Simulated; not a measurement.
Run report: Ir, single-point calculation

Ir (2 atoms in the cell), set up with DFT, PBE, all-electron LAPW, scalar-relativistic.

The structure was built on a prototype by a generator; it need not be a known phase. It belongs to a series of runs on one base structure; here: shortest bond scaled by 0.64, LAPW.

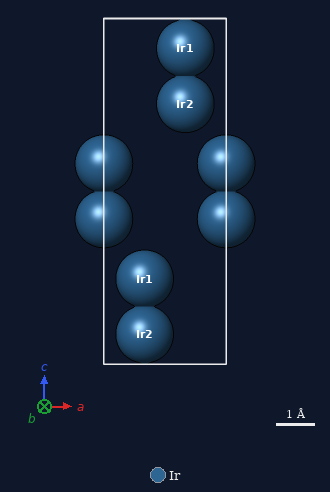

*The structure as given in the input (spheres-only view of the cell 3 times as large as that of the calculation, set on its symmetry axes, along the b axis; atoms are numbered from 1 in the order of the input).*

## Input
```yaml
crystal:
  lattice:
    - [0.0, 2.6272165707, 2.6272165707]
    - [2.6272165707, 0.0, 2.6272165707]
    - [2.6272165707, 2.6272165707, 0.0]
  atoms:
    - { symbol: Ir, position: [-0.26, -0.08, -0.08] }
    - { symbol: Ir, position: [0.26, 0.08, 0.08] }
kpoints:
  mp_grid: { grid: [10, 10, 10] }
scf:
  occupations: { method: fermi_dirac, width: 0.05 }
hamiltonian:
  xc: pbe
  pseudopotentials: { kind: all_electron, lapw: { basis_error: 0.001 } }
output:
  forces: true
  stress: true
  eigenvalues: true
  populations: true
```

Run on 1 thread of Arm Neoverse V1, 24 GiB of memory available, shared host.

Run as:
```bash
dft run input.yaml --threads 1 --pin off --max-ram 2048MiB --backend cpu --events-out ev --progress --plain --runs-dir out
```

## Output
```
Ir: projections on atomic orbitals take those of the free atom 1s2 2s2 2p6 3s2 3p6 3d10 4s2 4p6 4d10 4f14 5s2 5p6 5d7 6s2, of charge +0.00 (hamiltonian.pseudopotentials.projection_atoms)
LAPW: plane waves up to 18.994 Å⁻¹, error target 1.0e-3 eV per atom; small_component_spin mean_spin; Ir in spheres of 0.728 Å, 49 of its electrons in bands, Dirac shells [] (how accurate: hamiltonian.pseudopotentials.lapw.basis_error, Limitations)
Engine: dft, aarch64-unknown-linux-gnu
Pseudopotentials: kind: all_electron
Pseudopotential: Ir, LAPW, valence charge 49, lapw/all_electron/scalar/gaussian/Ir, Koelling and Harmon's equation, gaussian nucleus
Functional definition: PBE
  parameter kappa = 0.804
  parameter beta = 0.06672455060314922
  exchange = pbe_x(kappa = kappa, mu = beta*pi^2/3)
  correlation = pbe_c(beta = beta)
Error: memory limit exceeded: the `scf loop` phase needs 2.53 GiB against the run's memory maximum of 2.00 GiB; largest carriers: full-potential basis 1.27 GiB, wavefunctions 0.47 GiB, unmodelled-tail allowance 0.28 GiB, full-potential states 0.20 GiB, full-potential band sums 0.13 GiB; a smaller basis.ecutwfc or, where none is typed, a larger hamiltonian.pseudopotentials.lapw.basis_error lowers the `full-potential` rows, and so do fewer k-points and bands; a spill directory would not be enough: with 116 of 116 wavefunction blocks spilled the largest phase would still need 2.06 GiB
with nothing else changed it takes a maximum of at least 2.53 GiB, with nothing to spare, and 2.79 GiB leaves up to a tenth: --max-ram 2.79GiB where that set the maximum, else more of the term that did, and with no share typed, where 2.79 GiB is over 0.88 of the host's memory or its container's limit, a share of 0.88 or more that holds the maximum too (--max-ram-frac F), where one does; The budget is ten elevenths of this run's memory maximum, which was set by `override`, `--max-ram`. Only more of that lifts it, as far as the next of its terms, where there is one: `probe`, the memory found free on the host or within its container's limit (plus what this process already holds); `hard-limit-fraction`, `--max-ram-frac`'s share of the host's memory or its container's limit, at most the whole. Or run on fewer --threads (every phase holds memory for each worker), or reduce the deck (k-points, bands, cutoff, basis.xc_grid; a resume cannot: its deck is fixed); --dry-run prints the memory plan (there is none under scf.eigensolver.kind: dense, nor of a phonons: deck that is refused for the q-mesh of its integrals; under relax.cell it leaves out what runs after the relaxation; the manual's page Python interface lists what else it leaves out, under The engine at run.memory_plan())
```

## Outcome

- outcome: refused by the program
- space group (tolerance 0.01 Å): R-3m (166)

## Diagnosis

The program refused the input: “memory limit exceeded: the `scf loop` phase needs 2.53 GiB against the run's memory maximum of 2.00 GiB; largest carriers: full-potential basis 1.27 GiB, wavefunctions 0.47 GiB, unmodelled-tail allowance 0.28 GiB, full-potential states 0.20 GiB, full-potential band sums 0.13 GiB …”

Time and hardware: the run behind this (2 atoms in its input) lasted 0.79 s of wall time on one thread of Arm Neoverse V1. The machine was shared, and the program was a development build.
